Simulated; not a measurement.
# Li3GaC: one candidate of a structure search, part 2 of 3

Aim: relax a trial structure of Li3GaC and see where it ends.

DFT PBE, scalar-relativistic, plane waves, PAW. Earlier steps stand in the parts before.

## (4) A loose first relaxation

The input, input.yaml:

```yaml
crystal:
  lattice:
    - [6.17843812, 0.0, 0.0]
    - [0.0, 6.17843812, 0.0]
    - [0.0, 0.0, 4.36881549]
  atoms:
    - { symbol: Li, position: [0.76972377, 0.26972377, 0.0] }
    - { symbol: Li, position: [0.73027623, 0.76972377, 0.0] }
    - { symbol: Li, position: [0.5, 0.5, 0.5] }
    - { symbol: Li, position: [0.23027623, 0.73027623, 0.0] }
    - { symbol: Li, position: [0.26972377, 0.23027623, 0.0] }
    - { symbol: Li, position: [0.0, 0.0, 0.5] }
    - { symbol: Ga, position: [0.0, 0.5, 0.5] }
    - { symbol: Ga, position: [0.5, 0.0, 0.5] }
    - { symbol: C, position: [0.5, 0.5, 0.0] }
    - { symbol: C, position: [0.0, 0.0, 0.0] }
basis:
  ecutwfc: 420
kpoints:
  mp_grid: { grid: [4, 4, 4] }
hamiltonian:
  xc: pbe
scf:
  occupations: { method: gaussian, width: 0.1 }
  lower_state_search: "off"
output:
  forces: true
  stress: true
  eigenvalues: true
relax:
  adjacent_minimum: "off"
  f_tol: 0.04
  max_steps: 70
  cell: { stress_tol: 0.4 }
```

The run is started by

```console
> dft run input.yaml --threads 1 --pin off --max-ram 2560MiB --backend cpu --events-out ev --progress --plain --runs-dir out
```

Output:

```text
Warning: RAYON_NUM_THREADS=1 ignored (pool sized by the plan → 1); use --threads N
Engine: dft, x86_64-unknown-linux-gnu
Pseudopotentials: kind: paw
Pseudopotential: Li, paw, valence charge 3, recommended cutoff 420 eV (normal), Li.paw
Pseudopotential: Ga, paw, valence charge 13, recommended cutoff 420 eV (normal), Ga.paw
Pseudopotential: C, paw, valence charge 4, recommended cutoff 420 eV (normal), C.paw
Functional definition: PBE
  parameter kappa = 0.804
  parameter beta = 0.06672455060314922
  exchange = pbe_x(kappa = kappa, mu = beta*pi^2/3)
  correlation = pbe_c(beta = beta)
Crystal: 10 atoms, lattice volume = 166.771 Å³
Basis set: ecut = 420 eV, 3275 PW (Γ), exchange–correlation on 90×90×60 points (8 copies of the dense FFT grid, shifted against one another)
Bands: 36, of which v1, the nominal top of the filled ones, is band 26 counted from 1 (25 counted from 0)
Symmetry: 16 space group operations
Space group: P4/mbm (ITA 127), of the structure as read, at distance tolerance 5.5e-5 Å
k-points: 18 of 64
Non-local potential: Li, projectors of the file, l = 0: 3, l = 1: 2, l = 2: 1
Non-local potential: Ga, projectors of the file, l = 0: 2, l = 1: 2, l = 2: 3, l = 3: 1
Non-local potential: C, projectors of the file, l = 0: 2, l = 1: 2, l = 2: 1
PAW form: soft (Blöchl's): semilocal exchange-correlation on the pseudo side does not see the compensation charge
PAW one-centre angular grid: Li, 110 points (default); XC on 64 Gauss nodes
PAW one-centre angular grid: Ga, 590 points (default); XC on 64 Gauss nodes
PAW one-centre angular grid: C, 110 points (default); XC on 64 Gauss nodes
Initial density: superposition of atomic densities (neutral atoms: chi_scale 0, normalization atom), corrected by the library's trained network
Initial wavefunctions: pseudopotential atomic-orbital guess
Functional: x = pbe(κ = 0.804, μ = 0.2195149727645171), c = pbe(β = 0.06672455060314922)
SCF iter   1: F=—  HF=-9291.722784 eV  |F-HF|=—  |Δ(HF+E_count)|=         —  Δρ=6.49e-3  dr2=1.63e-1  ethr=1.77e-3  ⟨swp⟩=7.7  Hψ=2912  notcnv=0
preconditioner: auto → Resta (q_TF=auto, 2.247 Å⁻¹)  ε∞=3.1  [insulator: Δε(μ)=0.312 eV  Ē_g=12.506 eV  σ=0.100 eV  W_gap=0.55  n_scr=30 (ndim 8)  ℏωp=18.2 eV  f_vac=0.000  D(μ)=3.77/eV (n_scr^D=18)  ε∞_Penn≈3.1]
SCF iter   2: F=—  HF=-9291.703690 eV  |F-HF|=—  |Δ(HF+E_count)|=   1.91e-2  Δρ=2.42e-3  dr2=2.34e-2  ethr=3.14e-4  ⟨swp⟩=1.0  Hψ=792  notcnv=0  defer=3
SCF iter   3: F=—  HF=-9291.701640 eV  |F-HF|=—  |Δ(HF+E_count)|=   2.05e-3  Δρ=8.32e-4  dr2=6.78e-4  ethr=4.50e-5  ⟨swp⟩=2.0  Hψ=939  notcnv=0  defer=3
SCF iter   4: F=—  HF=-9291.700954 eV  |F-HF|=—  |Δ(HF+E_count)|=   6.86e-4  Δρ=2.47e-4  dr2=7.37e-5  ethr=1.30e-6  ⟨swp⟩=2.0  Hψ=862  notcnv=0  defer=3
SCF iter   5: F=—  HF=-9291.700941 eV  |F-HF|=—  |Δ(HF+E_count)|=   1.34e-5  Δρ=1.15e-4  dr2=1.26e-5  ethr=1.42e-7  ⟨swp⟩=2.0  Hψ=943  notcnv=0  defer=3
SCF iter   6: F=—  HF=-9291.700929 eV  |F-HF|=—  |Δ(HF+E_count)|=   1.17e-5  Δρ=3.37e-5  dr2=1.09e-6  ethr=2.42e-8  ⟨swp⟩=2.0  Hψ=830  notcnv=0  defer=3
SCF iter   7: F=-9291.700928 eV  HF=-9291.700928 eV  |F-HF|=1.63e-8  |Δ(HF+E_count)|=   7.57e-7  Δρ=2.85e-6  dr2=7.50e-9  ethr=1.92e-10  ⟨swp⟩=7.3  Hψ=2930  notcnv=0
SCF 1 converged in 7 iterations: F = -9291.700928 eV  dr2 = 7.50e-9
relax step   1: F+E_penalty+E_count = -9291.70092842 eV  Δ(F+E_penalty+E_count) = +0.000e0 eV  max|allowed force component| = 1.402e-1 eV/Å  Δτ_max = 0.0000 Å  P = -5.275 GPa  Ω = 166.771 Å³  (7 SCF iters, dr2 threshold 1.00e-7 eV, accepted)
Crystal: 10 atoms, lattice volume = 144.913 Å³
Basis set: ecut = 420 eV, 2793 PW (Γ), exchange–correlation on 90×90×60 points (8 copies of the dense FFT grid, shifted against one another)
Initial density: handed on by an earlier stage of this run
Initial wavefunctions: those handed on with the density
iter 1 solved again at ethr=2.72e-3 eV; its pass at ethr=3.10e-3 eV (dr2=1.41e0 eV) is discarded
SCF iter   1: F=—  HF=-9292.488014 eV  |F-HF|=—  |Δ(HF+E_count)|=         —  Δρ=1.92e-2  dr2=1.42e0  ethr=2.72e-3  ⟨swp⟩=1.0  Hψ=3104  notcnv=0
preconditioner: auto → Kerker (q_TF=auto, 2.300 Å⁻¹)  [metal: Δε(μ)=0.092 eV  Ē_g=12.723 eV  σ=0.100 eV  W_gap=0.46  n_scr=30 (ndim 8)  ℏωp=19.5 eV  f_vac=0.000  D(μ)=2.70/eV (n_scr^D=10)]
SCF iter   2: F=—  HF=-9292.338575 eV  |F-HF|=—  |Δ(HF+E_count)|=   1.49e-1  Δρ=9.41e-3  dr2=3.69e-1  ethr=2.72e-3  ⟨swp⟩=1.0  Hψ=648  notcnv=0
SCF iter   3: F=—  HF=-9292.287385 eV  |F-HF|=—  |Δ(HF+E_count)|=   5.12e-2  Δρ=1.55e-3  dr2=4.95e-3  ethr=7.10e-4  ⟨swp⟩=1.9  Hψ=859  notcnv=0  defer=34
SCF iter   4: F=—  HF=-9292.287111 eV  |F-HF|=—  |Δ(HF+E_count)|=   2.74e-4  Δρ=9.25e-4  dr2=8.65e-4  ethr=9.52e-6  ⟨swp⟩=2.0  Hψ=967  notcnv=0  defer=34
SCF iter   5: F=—  HF=-9292.286198 eV  |F-HF|=—  |Δ(HF+E_count)|=   9.13e-4  Δρ=3.43e-4  dr2=3.03e-4  ethr=1.66e-6  ⟨swp⟩=2.0  Hψ=940  notcnv=0  defer=34
SCF iter   6: F=—  HF=-9292.286095 eV  |F-HF|=—  |Δ(HF+E_count)|=   1.03e-4  Δρ=1.68e-4  dr2=1.15e-4  ethr=5.83e-7  ⟨swp⟩=2.1  Hψ=702  notcnv=0  defer=34
SCF iter   7: F=—  HF=-9292.286084 eV  |F-HF|=—  |Δ(HF+E_count)|=   1.08e-5  Δρ=2.97e-5  dr2=2.73e-6  ethr=2.22e-7  ⟨swp⟩=1.0  Hψ=579  notcnv=0  defer=34
SCF iter   8: F=-9292.286084 eV  HF=-9292.286084 eV  |F-HF|=6.98e-9  |Δ(HF+E_count)|=   1.09e-8  Δρ=5.51e-6  dr2=6.82e-8  ethr=1.92e-9  ⟨swp⟩=8.5  Hψ=2515  notcnv=0
SCF 2 converged in 8 iterations: F = -9292.286084 eV  dr2 = 6.82e-8
relax step   2: F+E_penalty+E_count = -9292.28608410 eV  Δ(F+E_penalty+E_count) = -5.852e-1 eV  max|allowed force component| = 3.482e-2 eV/Å  Δτ_max = 0.1271 Å  P = -1.801 GPa  Ω = 144.913 Å³  energy of the carried Pulay correction = +1.014e-2 eV  (8 SCF iters, dr2 threshold 1.00e-6 eV, accepted)
Crystal: 10 atoms, lattice volume = 135.722 Å³
Basis set: ecut = 420 eV, 2665 PW (Γ), exchange–correlation on 90×90×60 points (8 copies of the dense FFT grid, shifted against one another)
iter 1 solved again at ethr=6.31e-4 eV; its pass at ethr=3.10e-3 eV (dr2=3.28e-1 eV) is discarded
SCF iter   1: F=—  HF=-9292.377440 eV  |F-HF|=—  |Δ(HF+E_count)|=         —  Δρ=9.70e-3  dr2=3.29e-1  ethr=6.31e-4  ⟨swp⟩=1.1  Hψ=3019  notcnv=0
preconditioner: auto → Kerker (q_TF=auto, 2.325 Å⁻¹)  [metal: Δε(μ)=0.021 eV  Ē_g=12.980 eV  σ=0.100 eV  W_gap=0.12  n_scr=30 (ndim 8)  ℏωp=20.2 eV  f_vac=0.000  D(μ)=3.93/eV (n_scr^D=30)]
SCF iter   2: F=—  HF=-9292.345552 eV  |F-HF|=—  |Δ(HF+E_count)|=   3.19e-2  Δρ=4.75e-3  dr2=8.37e-2  ethr=6.31e-4  ⟨swp⟩=1.0  Hψ=648  notcnv=0
SCF iter   3: F=—  HF=-9292.335482 eV  |F-HF|=—  |Δ(HF+E_count)|=   1.01e-2  Δρ=8.81e-4  dr2=1.66e-3  ethr=1.61e-4  ⟨swp⟩=1.4  Hψ=663  notcnv=0
SCF iter   4: F=—  HF=-9292.335549 eV  |F-HF|=—  |Δ(HF+E_count)|=   6.65e-5  Δρ=5.44e-4  dr2=2.34e-4  ethr=3.19e-6  ⟨swp⟩=2.0  Hψ=1013  notcnv=0
SCF iter   5: F=—  HF=-9292.335225 eV  |F-HF|=—  |Δ(HF+E_count)|=   3.24e-4  Δρ=3.00e-4  dr2=2.37e-4  ethr=4.51e-7  ⟨swp⟩=2.0  Hψ=1009  notcnv=0
SCF iter   6: F=—  HF=-9292.335210 eV  |F-HF|=—  |Δ(HF+E_count)|=   1.45e-5  Δρ=1.07e-4  dr2=4.11e-5  ethr=4.51e-7  ⟨swp⟩=1.7  Hψ=700  notcnv=0
SCF iter   7: F=—  HF=-9292.335207 eV  |F-HF|=—  |Δ(HF+E_count)|=   3.35e-6  Δρ=2.05e-5  dr2=1.40e-6  ethr=7.90e-8  ⟨swp⟩=1.0  Hψ=648  notcnv=0
SCF iter   8: F=-9292.335207 eV  HF=-9292.335207 eV  |F-HF|=2.70e-9  |Δ(HF+E_count)|=   9.20e-8  Δρ=2.15e-6  dr2=6.30e-9  ethr=1.92e-9  ⟨swp⟩=4.7  Hψ=1948  notcnv=0
SCF 3 converged in 8 iterations: F = -9292.335207 eV  dr2 = 6.30e-9
relax step   3: F+E_penalty+E_count = -9292.33520704 eV  Δ(F+E_penalty+E_count) = -4.912e-2 eV  max|allowed force component| = 4.028e-3 eV/Å  Δτ_max = 0.0397 Å  P = +0.520 GPa  Ω = 135.722 Å³  energy of the carried Pulay correction = +1.484e-2 eV  (8 SCF iters, dr2 threshold 1.00e-6 eV, accepted)
Crystal: 10 atoms, lattice volume = 137.604 Å³
Basis set: ecut = 420 eV, 2713 PW (Γ), exchange–correlation on 90×90×60 points (8 copies of the dense FFT grid, shifted against one another)
iter 1 solved again at ethr=3.28e-5 eV; its pass at ethr=3.10e-3 eV (dr2=1.71e-2 eV) is discarded
SCF iter   1: F=—  HF=-9292.339355 eV  |F-HF|=—  |Δ(HF+E_count)|=         —  Δρ=2.18e-3  dr2=1.72e-2  ethr=3.28e-5  ⟨swp⟩=1.0  Hψ=2460  notcnv=0
preconditioner: auto → Kerker (q_TF=auto, 2.320 Å⁻¹)  [metal: Δε(μ)=0.021 eV  Ē_g=13.017 eV  σ=0.100 eV  W_gap=0.12  n_scr=30 (ndim 8)  ℏωp=20.0 eV  f_vac=0.000  D(μ)=5.83/eV (n_scr^D=46)]
SCF iter   2: F=—  HF=-9292.337893 eV  |F-HF|=—  |Δ(HF+E_count)|=   1.46e-3  Δρ=1.09e-3  dr2=4.47e-3  ethr=3.28e-5  ⟨swp⟩=1.0  Hψ=648  notcnv=0
SCF iter   3: F=—  HF=-9292.337364 eV  |F-HF|=—  |Δ(HF+E_count)|=   5.29e-4  Δρ=1.48e-4  dr2=5.07e-5  ethr=8.59e-6  ⟨swp⟩=1.1  Hψ=651  notcnv=0
SCF iter   4: F=—  HF=-9292.337274 eV  |F-HF|=—  |Δ(HF+E_count)|=   9.04e-5  Δρ=4.44e-5  dr2=1.46e-6  ethr=9.75e-8  ⟨swp⟩=2.0  Hψ=991  notcnv=0
SCF iter   5: F=—  HF=-9292.337274 eV  |F-HF|=—  |Δ(HF+E_count)|=   4.72e-9  Δρ=1.62e-5  dr2=2.57e-7  ethr=2.80e-9  ⟨swp⟩=2.0  Hψ=919  notcnv=0
SCF iter   6: F=-9292.337274 eV  HF=-9292.337274 eV  |F-HF|=1.17e-8  |Δ(HF+E_count)|=   2.24e-7  Δρ=6.47e-6  dr2=4.96e-8  ethr=4.95e-10  ⟨swp⟩=5.1  Hψ=2239  notcnv=0
SCF 4 converged in 6 iterations: F = -9292.337274 eV  dr2 = 4.96e-8
relax step   4: F+E_penalty+E_count = -9292.33727369 eV  Δ(F+E_penalty+E_count) = -2.067e-3 eV  max|allowed force component| = 6.954e-4 eV/Å  Δτ_max = 0.0046 Å  P = -0.009 GPa  Ω = 137.604 Å³  energy of the carried Pulay correction = +1.386e-2 eV  (6 SCF iters, dr2 threshold 7.58e-7 eV, accepted)
Basis set: ecut = 420 eV, 2713 PW (Γ), exchange–correlation on 80×80×60 points (8 copies of the dense FFT grid, shifted against one another)
Initial wavefunctions: pseudopotential atomic-orbital guess (no wavefunctions were taken with the density)
iter 1 solved again at ethr=2.01e-7 eV; its pass at ethr=3.10e-3 eV (dr2=1.05e-4 eV) is discarded
SCF iter   1: F=—  HF=-9292.330422 eV  |F-HF|=—  |Δ(HF+E_count)|=         —  Δρ=2.58e-4  dr2=2.47e-5  ethr=2.01e-7  ⟨swp⟩=2.2  Hψ=4076  notcnv=0
preconditioner: auto → Kerker (q_TF=auto, 2.320 Å⁻¹)  [metal: Δε(μ)=0.051 eV  Ē_g=13.003 eV  σ=0.100 eV  W_gap=0.28  n_scr=30 (ndim 8)  ℏωp=20.0 eV  f_vac=0.000  D(μ)=5.56/eV (n_scr^D=46)]
SCF iter   2: F=—  HF=-9292.330363 eV  |F-HF|=—  |Δ(HF+E_count)|=   5.90e-5  Δρ=1.80e-4  dr2=1.48e-5  ethr=4.75e-8  ⟨swp⟩=2.2  Hψ=1032  notcnv=0
SCF iter   3: F=—  HF=-9292.330373 eV  |F-HF|=—  |Δ(HF+E_count)|=   1.03e-5  Δρ=4.22e-5  dr2=5.65e-7  ethr=2.84e-8  ⟨swp⟩=2.0  Hψ=923  notcnv=0
SCF iter   4: F=—  HF=-9292.330377 eV  |F-HF|=—  |Δ(HF+E_count)|=   3.89e-6  Δρ=9.11e-6  dr2=1.34e-7  ethr=1.09e-9  ⟨swp⟩=2.0  Hψ=1007  notcnv=0
iter 5 did not close the SCF: its close was put off for the readings that it lacked (scf_convergence_deferred on its scf_iter line)
SCF iter   5: F=-9292.330377 eV  HF=-9292.330377 eV  |F-HF|=2.79e-9  |Δ(HF+E_count)|=   5.12e-8  Δρ=1.88e-6  dr2=1.91e-9  ethr=2.57e-10  ⟨swp⟩=2.0  Hψ=919  notcnv=0
SCF iter   6: F=-9292.330377 eV  HF=-9292.330377 eV  |F-HF|=3.64e-12  |Δ(HF+E_count)|=   4.27e-9  Δρ=2.51e-7  dr2=6.71e-11  ethr=3.67e-12  ⟨swp⟩=2.6  Hψ=2285  notcnv=0
SCF 5 converged in 6 iterations: F = -9292.330377 eV  dr2 = 6.71e-11
relax step   5: F+E_penalty+E_count = -9292.33037735 eV  Δ(F+E_penalty+E_count) = +6.896e-3 eV  max|allowed force component| = 6.930e-4 eV/Å  Δτ_max = 0.0000 Å  P = -0.076 GPa  Ω = 137.604 Å³  stress off target by 8.47e-2 GPa  SCF on the basis re-selected at this cell (its energy is not comparable with the rows above)  (6 SCF iters)
basis re-selected at this cell: Δ(F+E_penalty+E_count) = +6.896e-3 eV, ΔP = -0.067 GPa vs the last step (what re-selecting the basis moved, of the pressure what is left beyond the Pulay correction that the steps carried, after the strain that the cell walked since its last selection, with what the two solves' SCF thresholds leave and, on support functions, any second-order correction that the steps lacked; it is no measure of the basis error at this ecutwfc). The dense FFT grid was sized anew with the basis: this SCF ran on 40×40×30 points, the steps before it on 45×45×30, so part of this shift can come from that change (see relax.cell in the input reference). This SCF's stress stands 8.47e-2 GPa from its target on what of the cell is left free (relax.cell.stress_tol is 4.00e-1 GPa) and its largest allowed force component is 6.93e-4 eV/Å (relax.f_tol is 4.00e-2 eV/Å): within both
SCF converged after 6 iterations
Free energy (F): -9292.330377 eV
Harris-Foulkes:  -9292.330377 eV  (|F-HF|=3.64e-12)
Internal energy: -9292.302595 eV  (E = F + TS)
E sigma→0 (E₀):  -9292.316486 eV
Entropy (-TS):   -0.027782 eV (-2.778 meV/atom)
Fermi energy:    4.184707 eV
--- Per-component energies (eV) ---
  E_band       = -682.781433
  E_kinetic    = 527.672061
  E_local      = -5119.027487  (includes V_loc(G=0)·N_el)
  E_nonlocal   = 697.833569
  E_hartree    = 2207.876490
  E_xc         = -296.244754
  E_vxc        = -313.868043  (∫ρ·V_xc dr)
  E_paw        = -4289.768999  (= ΣΔE_a)
  E_vpaw       = -891.144495  (= ΣTr[D̂ρ^β])
  E_aug_tail   = -0.000099  (compensation charges beyond the density's cutoff)
  E_ewald      = -3020.643378
  E_smearing   = -0.027782  (= −TS)
  E_closure    = 0.000000  (closes the sum)
  Σ components = -9292.330377   (vs F -9292.330377, Δ=0.00e0)
--- Forces (eV/Å), atoms counted from 1 ---
  atom   1  Li    -0.00069299    -0.00069299    -0.00000000
  atom   2  Li     0.00069299    -0.00069299     0.00000000
  atom   3  Li     0.00000000    -0.00000000     0.00000000
  atom   4  Li     0.00069299     0.00069299     0.00000000
  atom   5  Li    -0.00069299     0.00069299    -0.00000000
  atom   6  Li    -0.00000000     0.00000000     0.00000000
  atom   7  Ga    -0.00000000     0.00000000     0.00000000
  atom   8  Ga     0.00000000     0.00000000     0.00000000
  atom   9  C      0.00000000     0.00000000     0.00000000
  atom  10  C      0.00000000     0.00000000     0.00000000
  max |Σ_I F_I| component: 2.17e-19 eV/Å
--- Stress (GPa, compression-positive) ---
       -0.071864      -0.000000      -0.000000
       -0.000000      -0.071864       0.000000
       -0.000000       0.000000      -0.084661
  P = ⅓ Tr σ = -0.0761 GPa (-0.761 kbar)
--- Band table (eV; the first three rows and the last of 18) ---
  k-point 0: bands = ["-40.3527", "-40.3465", "-40.2851", "-40.2763", "-40.2763", "-40.2624", "-10.6433", "-10.6427", "-10.6391", "-10.6348", "-10.6315", "-10.6315", "-10.6267", "-10.6260", "-10.6260", "-10.6176", "-4.7097", "-4.2471", "-1.0597", "-0.9873", "1.7827", "1.7827", "2.6441", "2.7100", "2.7100", "3.8058", "6.7524", "6.7524", "7.6585", "7.6685", "7.6960", "7.6960", "9.4752", "9.5411", "9.6189", "10.2971"]
  k-point 1: bands = ["-40.3499", "-40.3465", "-40.2878", "-40.2762", "-40.2762", "-40.2623", "-10.6435", "-10.6380", "-10.6352", "-10.6335", "-10.6335", "-10.6288", "-10.6288", "-10.6265", "-10.6265", "-10.6174", "-4.5206", "-4.2837", "-1.5348", "-0.6617", "2.1853", "2.1853", "3.0237", "3.0237", "3.2276", "3.7669", "4.8341", "5.3183", "5.3183", "6.0791", "7.1664", "7.1664", "9.4191", "11.4725", "11.6052", "11.7608"]
  k-point 2: bands = ["-40.3468", "-40.3464", "-40.2907", "-40.2761", "-40.2761", "-40.2622", "-10.6438", "-10.6369", "-10.6355", "-10.6355", "-10.6317", "-10.6317", "-10.6277", "-10.6263", "-10.6183", "-10.6172", "-4.3198", "-4.2743", "-2.0667", "-0.0587", "3.1222", "3.1222", "3.1628", "3.4459", "3.4459", "3.7318", "3.7318", "3.7321", "4.0789", "4.8016", "6.4695", "6.4695", "9.2398", "12.5829", "12.5829", "12.9230"]
  k-point 17: bands = ["-40.3466", "-40.3466", "-40.2763", "-40.2763", "-40.2763", "-40.2763", "-10.6379", "-10.6379", "-10.6357", "-10.6357", "-10.6323", "-10.6323", "-10.6308", "-10.6308", "-10.6185", "-10.6185", "-4.2408", "-4.2408", "-1.1124", "-1.1124", "1.7487", "1.7487", "1.7651", "1.7651", "3.7982", "3.7982", "6.7966", "6.7966", "6.8334", "6.8334", "7.7490", "7.7490", "9.6270", "9.6270", "10.3966", "10.3966"]
--- Relaxed structure (4 steps of the walk, 4 accepted, 1 SCFs on fresh bases) ---
  F+E_penalty+E_count = -9292.33037735 eV   max|allowed force component| = 6.930e-4 eV/Å   (the final SCF, on the basis selected at the relaxed cell)
  cell:  # Å, volume = 137.6039 Å³
    - [5.773134741625128, 9.964469762797736e-34, -5.4044540531583054e-33]
    - [9.964469762797736e-34, 5.773134741625128, 9.728024717578806e-34]
    - [-5.0444148124717786e-33, 6.878752242526493e-34, 4.128644542017385]
  atoms:
    - { symbol: Li, position: [0.7501079126293309, 0.2501079126293308, -2.966242265936122e-34] }
    - { symbol: Li, position: [0.7498920873706691, 0.7501079126293309, 8.605672526714236e-34] }
    - { symbol: Li, position: [0.49999999999999994, 0.49999999999999994, 0.49999999999999994] }
    - { symbol: Li, position: [0.2498920873706691, 0.7498920873706691, -2.6356155246585465e-34] }
    - { symbol: Li, position: [0.2501079126293308, 0.24989208737066915, 6.181075867839726e-34] }
    - { symbol: Li, position: [2.8077055111410483e-19, -1.0528895666778995e-19, 0.49999999999999994] }
    - { symbol: Ga, position: [2.80770551114104e-19, 0.49999999999999994, 0.49999999999999994] }
    - { symbol: Ga, position: [0.49999999999999994, -1.0528895666779048e-19, 0.49999999999999994] }
    - { symbol: C, position: [0.49999999999999994, 0.49999999999999994, 3.599783753410652e-34] }
    - { symbol: C, position: [2.8077055111411085e-19, -1.0528895666778917e-19, -5.65260043015581e-34] }
```

Run time: 86 s. Hardware: 1 thread of Intel Xeon at 2.50GHz (Skylake/Cascade Lake), shared host; peak memory 0.47 GiB.

The steps of the relaxation:

| step | E - E(step 1) (eV/cell) | largest force component (eV/Å) | pressure (GPa) | volume (Å³) |
| --- | --- | --- | --- | --- |
| 1 | 0.0000 | 0.1402 | -5.28 | 166.77 |
| 2 | -0.5852 | 0.0348 | -1.80 | 144.91 |
| 3 | -0.6343 | 0.0040 | 0.52 | 135.72 |
| 4 | -0.6363 | 0.0007 | -0.01 | 137.60 |
| 5 | -0.6294 | 0.0007 | -0.08 | 137.60 |

Step 1 is the start. Step 5 repeats the geometry before it on a plane-wave basis chosen anew for that cell, so its energy need not be comparable with the rows above.

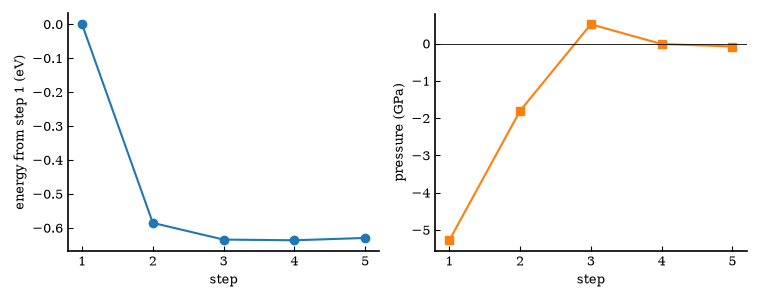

Energy and pressure along the relaxation.

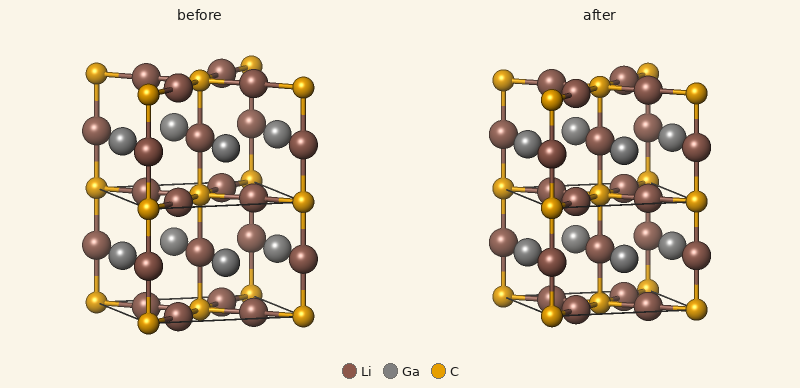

The structure before (left) and after (right) the relaxation, drawn at the same scale.

|  | before | after | change |
| --- | --- | --- | --- |
| a (Å) | 6.178 | 5.773 | -6.6 % |
| b (Å) | 6.178 | 5.773 | -6.6 % |
| c (Å) | 4.369 | 4.129 | -5.5 % |
| volume (Å³/atom) | 16.68 | 13.76 | -17.5 % |
| shortest distance (Å) | 2.184 | 2.041 | -6.6 % |
| space group (0.01 Å) | P4/mbm | P4/mmm | changed |

The run keeps the 16 symmetry operations of the start, so it could not have lowered the symmetry.

(Part 2 of 3 ends here.)
